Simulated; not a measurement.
# Run report: GeSi, single-point calculation

GeSi (P6₃/mmc, 4 atoms in the cell), computed with DFT, PBEsol, plane waves, PAW.

The structure was built on a prototype by a generator. The run did not end well. The geometry comes from this level: r2SCAN. It belongs to a series of runs on one base structure; here: drawn settings. Figures and captions count atoms from 1; the log counts them from 0 in places.

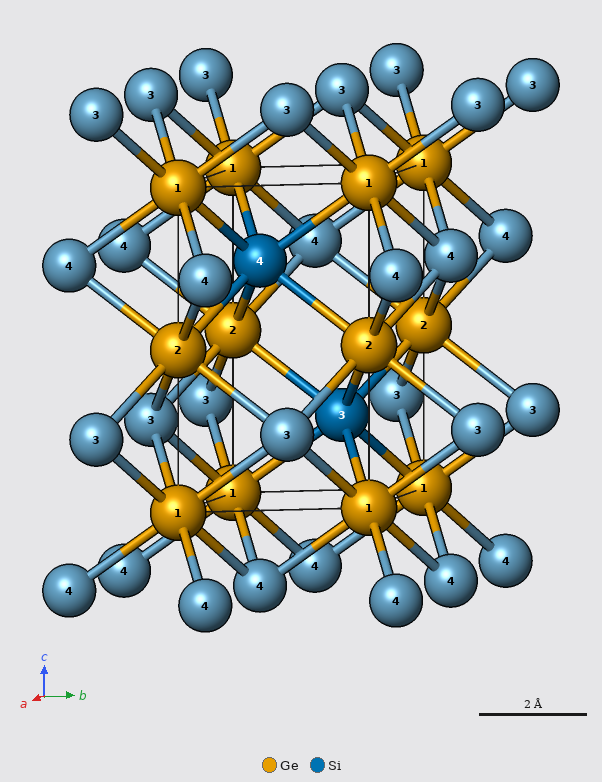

Fig. 1: The structure (ball-and-stick view of the cell of the calculation, seen slightly off an axis; neighbours outside the cell are drawn fainter; atoms are numbered from 1 in the order of the input). Near neighbours in the crystal (not all of them lie inside the picture): Ge has 6 Si at 2.62 Å; Si has 6 Ge at 2.62 Å.

**Input file**
```yaml
crystal:
  lattice:
    - [3.6862437516, 0.0, 0.0]
    - [-1.8431218758, 3.1923807334, 0.0]
    - [0.0, 0.0, 6.1306785876]
  atoms:
    - { symbol: Ge, position: [0.0, 0.0, 0.0] }
    - { symbol: Ge, position: [0.0, 0.0, 0.5] }
    - { symbol: Si, position: [0.3333333333, 0.6666666667, 0.25] }
    - { symbol: Si, position: [0.6666666667, 0.3333333333, 0.75] }
kpoints:
  mp_grid: { grid: [6, 6, 4] }
hamiltonian:
  xc: pbesol
scf:
  occupations: { method: fermi_dirac, width: 0.02 }
output:
  optics:
    e_range: [0.5, 30]
    de: 0.05
    sigma: 0.25
    scissors: 0
    scheme: gaussian
    drude_damping: 0.2
    bands: auto
```

Launch command:
```bash
dft run input.yaml --threads 4 --pin off --max-ram 3686MiB --backend cpu --events-out ev --progress --plain --runs-dir out
```

**What the program printed**
```
Engine: dft, x86_64-unknown-linux-gnu
Pseudopotentials: kind: paw
Pseudopotential: Ge, paw, valence charge 14, recommended cutoff 420 eV (normal), Ge.paw
Pseudopotential: Si, paw, valence charge 4, recommended cutoff 420 eV (normal), Si.paw
Functional definition: PBEsol
  exchange = pbesol_x
  correlation = pbesol_c
Crystal: 4 atoms, lattice volume = 72.145 Å³
Basis set: ecut = 420 eV, 1401 PW (Γ)
Bands: 22, of which v1, the nominal top of the filled ones, is band 18 counted from 1 (17 counted from 0)
Symmetry: 24 space group operations
Space group: P63/mmc (ITA 194), of the structure as read, at distance tolerance 4.2e-5 Å
k-points: 21 of 144
Non-local potential: Ge, projectors of the file, l = 0: 2, l = 1: 2, l = 2: 3, l = 3: 1
Non-local potential: Si, projectors of the file, l = 0: 2, l = 1: 2, l = 2: 2
PAW form: soft (Blöchl's): semilocal exchange-correlation on the pseudo side does not see the compensation charge
PAW frozen core: Ge, regenerated for the run's functional, and the local potential with it (the file was generated under x = pbe(κ = 0.804, μ = 0.2195149727645171), c = pbe(β = 0.06672455060314922))
PAW frozen core: Si, regenerated for the run's functional, and the local potential with it (the file was generated under x = pbe(κ = 0.804, μ = 0.2195149727645171), c = pbe(β = 0.06672455060314922))
PAW one-centre angular grid: Ge, 590 points (default); XC on 64 Gauss nodes
PAW one-centre angular grid: Si, 110 points (default); XC on 64 Gauss nodes
Initial density: superposition of atomic densities (neutral atoms: chi_scale 0, normalization atom), corrected by the library's trained network
Initial wavefunctions: pseudopotential atomic-orbital guess
Functional: x = pbesol(κ = 0.804, μ = 0.12345679012345678), c = pbesol(β = 0.046)
SCF iter   1: F=—  HF=-9748.732875 eV  |F-HF|=—  |Δ(HF+E_count)|=         —  Δρ=3.93e-3  dr2=1.57e-2  ethr=1.77e-3  ⟨swp⟩=6.0  Hψ=2240  notcnv=0
preconditioner: auto → Resta (q_TF=auto, 2.430 Å⁻¹)  ε∞=3.1  [insulator: Δε(μ)=0.165 eV  Ē_g=18.315 eV  σ=0.020 eV  W_gap=0.71  n_scr=22 (ndim 8)  ℏωp=26.2 eV  f_vac=0.000  D(μ)=1.04/eV (n_scr^D=2)  ε∞_Penn≈3.1]
SCF iter   2: F=—  HF=-9748.727466 eV  |F-HF|=—  |Δ(HF+E_count)|=   5.41e-3  Δρ=1.79e-3  dr2=3.02e-3  ethr=4.35e-5  ⟨swp⟩=3.0  Hψ=1032  notcnv=0  defer=5
SCF iter   3: F=—  HF=-9748.726749 eV  |F-HF|=—  |Δ(HF+E_count)|=   7.18e-4  Δρ=2.83e-4  dr2=3.35e-5  ethr=8.39e-6  ⟨swp⟩=2.0  Hψ=692  notcnv=0  defer=5
SCF iter   4: F=—  HF=-9748.726750 eV  |F-HF|=—  |Δ(HF+E_count)|=   1.34e-6  Δρ=1.25e-4  dr2=4.79e-6  ethr=9.30e-8  ⟨swp⟩=2.0  Hψ=817  notcnv=0  defer=5
SCF iter   5: F=—  HF=-9748.726748 eV  |F-HF|=—  |Δ(HF+E_count)|=   2.27e-6  Δρ=1.83e-5  dr2=1.85e-7  ethr=1.33e-8  ⟨swp⟩=2.4  Hψ=813  notcnv=0  defer=5
SCF iter   6: F=—  HF=-9748.726752 eV  |F-HF|=—  |Δ(HF+E_count)|=   4.61e-6  Δρ=3.46e-6  dr2=5.79e-9  ethr=5.13e-10  ⟨swp⟩=2.1  Hψ=820  notcnv=0  defer=5
SCF iter   7: F=—  HF=-9748.726752 eV  |F-HF|=—  |Δ(HF+E_count)|=  2.86e-10  Δρ=7.96e-7  dr2=2.51e-10  ethr=1.61e-11  ⟨swp⟩=2.0  Hψ=811  notcnv=0  defer=5
SCF iter   8: F=-9748.726752 eV  HF=-9748.726752 eV  |F-HF|=7.28e-12  |Δ(HF+E_count)|=  4.00e-11  Δρ=7.98e-8  dr2=2.89e-12  ethr=1.00e-12  ⟨swp⟩=2.7  Hψ=1434  notcnv=0
SCF 1 converged in 8 iterations: F = -9748.726752 eV  dr2 = 2.89e-12
  greatest PAW one-centre occupation: 0.998 electrons in one spin orbital (limit 2), on the Ge atom at site 1 (counted from 0), in its partial waves of l = 2
```

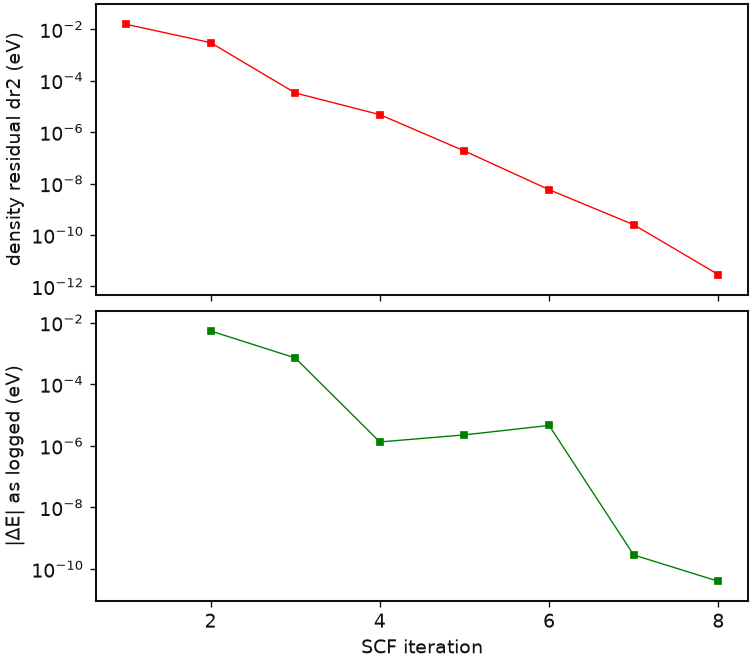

Fig. 2: Convergence of the self-consistent field: density residual dr2 and size of the energy change against the SCF iteration. The residual falls at every step. The field converged; the run failed or was cut off later.

```
NSCF: frozen V_eff on 21 k-points
Optics k sum: 0 of 21 k-points
Optics k sum: 2 of 21 k-points
Optics k sum: 3 of 21 k-points
Optics k sum: 4 of 21 k-points
Optics k sum: 5 of 21 k-points
Optics k sum: 6 of 21 k-points
Optics k sum: 7 of 21 k-points
Optics k sum: 8 of 21 k-points
Optics k sum: 9 of 21 k-points
Optics k sum: 10 of 21 k-points
Optics k sum: 11 of 21 k-points
Optics k sum: 12 of 21 k-points
Optics k sum: 13 of 21 k-points
Optics k sum: 14 of 21 k-points
Optics k sum: 15 of 21 k-points
Optics k sum: 16 of 21 k-points
Optics k sum: 17 of 21 k-points
Optics k sum: 18 of 21 k-points
Optics k sum: 19 of 21 k-points
Optics k sum: 20 of 21 k-points
Optics k sum: 21 of 21 k-points
Optics k sum: 0 of 21 k-points
Optics k sum: 2 of 21 k-points
Optics k sum: 3 of 21 k-points
Optics k sum: 4 of 21 k-points
Optics k sum: 5 of 21 k-points
Optics k sum: 6 of 21 k-points
Optics k sum: 7 of 21 k-points
Optics k sum: 8 of 21 k-points
Optics k sum: 9 of 21 k-points
Optics k sum: 10 of 21 k-points
Optics k sum: 11 of 21 k-points
Optics k sum: 12 of 21 k-points
Optics k sum: 13 of 21 k-points
Optics k sum: 14 of 21 k-points
Optics k sum: 15 of 21 k-points
Optics k sum: 16 of 21 k-points
Optics k sum: 17 of 21 k-points
Optics k sum: 18 of 21 k-points
Optics k sum: 19 of 21 k-points
Optics k sum: 20 of 21 k-points
Optics k sum: 21 of 21 k-points
Optics k sum: 0 of 21 k-points
WARN: the run was ended behind the SCF: a stop after 1 completed k-points of the optical sum inside the mesh's cells. The result of record stands; what else was asked for is given out only as far as it was finished by then, or is formed of that. The run will not end as completed
SCF converged after 8 iterations
Free energy (F): -9748.726752 eV
Harris-Foulkes:  -9748.726752 eV  (|F-HF|=7.28e-12)
Internal energy: -9748.725295 eV  (E = F + TS)
E sigma→0 (E₀):  -9748.726023 eV
Entropy (-TS):   -0.001458 eV (-0.364 meV/atom)
Fermi energy:    9.591357 eV
--- Per-component energies (eV) ---
  E_band       = -233.312542
  E_kinetic    = 301.512023
  E_local      = -4940.940133  (includes V_loc(G=0)·N_el)
  E_nonlocal   = 889.504818
  E_hartree    = 2183.042009
  E_xc         = -260.017684
  E_vxc        = -223.907096  (∫ρ·V_xc dr)
  E_paw        = -4952.406583  (= ΣΔE_a)
  E_vpaw       = -625.566753  (= ΣTr[D̂ρ^β])
  E_aug_tail   = 0.000661  (compensation charges beyond the density's cutoff)
  E_ewald      = -2971.319400
  E_core_change = 1.898994  (= ΣΔE_core)
  E_smearing   = -0.001458  (= −TS)
  E_closure    = 0.000000  (closes the sum)
  Σ components = -9748.726752   (vs F -9748.726752, Δ=0.00e0)
--- Band table (eV; the first three rows and the last of 21) ---
  k-point 0: bands = ["-15.0564", "-15.0296", "-15.0296", "-15.0028", "-15.0028", "-14.9844", "-14.9844", "-14.9798", "-14.9780", "-14.9780", "-3.6784", "-0.0091", "0.4186", "9.0322", "9.0322", "10.0086", "10.0294", "10.7972", "10.7972", "12.4444", "12.4444", "12.6252"]
  k-point 1: bands = ["-15.0451", "-15.0256", "-15.0256", "-15.0065", "-15.0065", "-14.9910", "-14.9836", "-14.9836", "-14.9792", "-14.9792", "-3.4355", "-1.4980", "2.3596", "7.6623", "9.2417", "9.2417", "10.5104", "10.5104", "11.0016", "12.2863", "12.3882", "12.3882"]
  k-point 2: bands = ["-15.0180", "-15.0180", "-15.0158", "-15.0158", "-15.0158", "-15.0158", "-14.9816", "-14.9816", "-14.9816", "-14.9816", "-2.7071", "-2.7071", "4.8923", "4.8923", "9.8177", "9.8177", "9.8177", "9.8177", "11.6199", "11.6199", "12.7953", "12.7953"]
  k-point 20: bands = ["-15.0225", "-15.0225", "-15.0202", "-15.0202", "-15.0093", "-15.0093", "-14.9755", "-14.9755", "-14.9749", "-14.9749", "0.6366", "0.6366", "1.8798", "1.8798", "4.3114", "4.3114", "8.6381", "8.6381", "10.1951", "10.1951", "11.4184", "11.4184"]
Error: SIGTERM received: cancelled by the caller after 1 completed k-points of the optical sum inside the mesh's cells, in an analysis behind the self-consistent cycle: that cycle's result was reported, and what else the deck asks for behind it is given out only as far as it was finished by then, or is formed of that: a resume of the run directory makes the rest
```

**Outcome**

| quantity | value |
| --- | --- |
| outcome | stopped at the time limit |
| space group (tolerance 0.01 Å) | P6₃/mmc (194) |
| electrons treated | 36 |
| free energy | −9748.7268 eV |
| Fermi energy | 9.591 eV |
| hardware | 4 threads of AMD EPYC (Zen 3), 189 GiB of memory available, shared host |
| wall time | 1.9 min (CPU time 4.1 min) |
| peak memory | 0.79 GiB |

**What went wrong**

Settings chosen away from the usual ones: drawn settings. The run was cut off by its time limit, so the output is incomplete. Warnings of the run: an analysis step after the SCF failed.
